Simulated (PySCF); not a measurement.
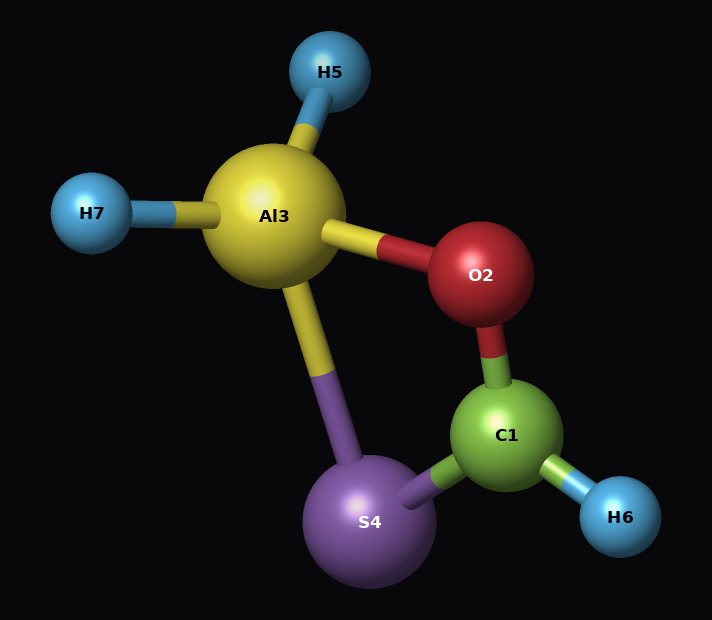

Numbered structure. Computed geometry: PBE-D4/def2-SVP optimisation. No frequency run is at hand to confirm it as a minimum.

Describe the coordination of atom 4.

Answer. S4 has 2 neighbours (C1 at 1.70, Al3 at 2.42 Å); the arrangement is bent.

How are the neighbours of atom 2 arranged?

Answer. O2 has 2 neighbours (C1 at 1.28, Al3 at 1.94 Å); the arrangement is bent.

What is the geometry at C1?

Answer. C1 has 3 neighbours (O2 at 1.28, S4 at 1.70, H6 at 1.11 Å); the arrangement is trigonal planar.

What is the dihedral angle S4–C1–O2–Al3?

Answer. 0° in size, that is syn (eclipsed).

The run behind this (7 atoms in its input) needed 1.9 min of wall time on 2 threads of AMD EPYC 7B13. The host was shared, so the time is rough.
